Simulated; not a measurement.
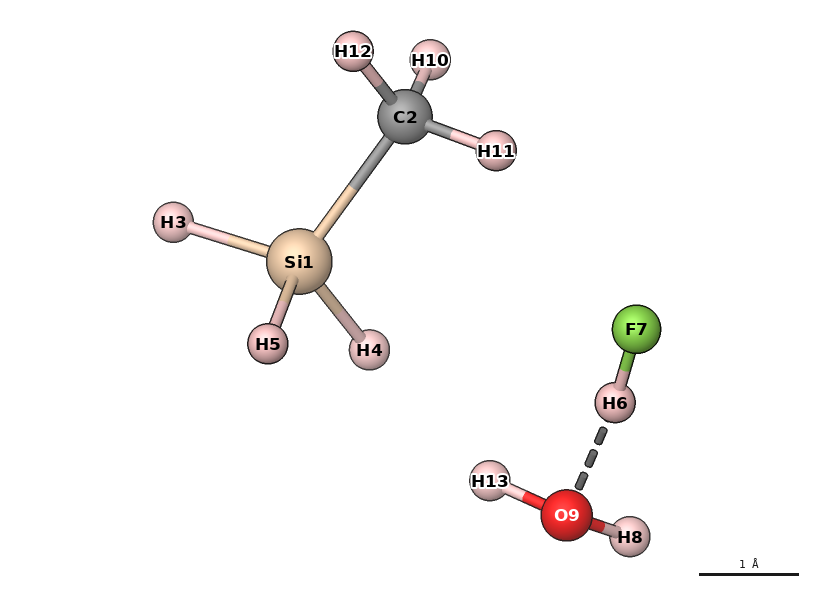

Broken lines mark hydrogen bonds. The computed structure is the end point of a PBE0-D4/def2-TZVP optimisation.

Tabulate the hydrogen bonds (donors O, N, F, S, Cl) with their geometry.

```json
{"D–H···A": "F7–H6···O9", "D–H (Å)": "0.95", "H···A (Å)": "1.63", "angle (°)": "173", "kind": "intermolecular"}
```

Timing: the PBE0-D4/def2-TZVP run behind this (13 atoms in its input) took 76 s of wall time on 8 threads of Arm Neoverse V2. The host was shared, and the program was a development build.
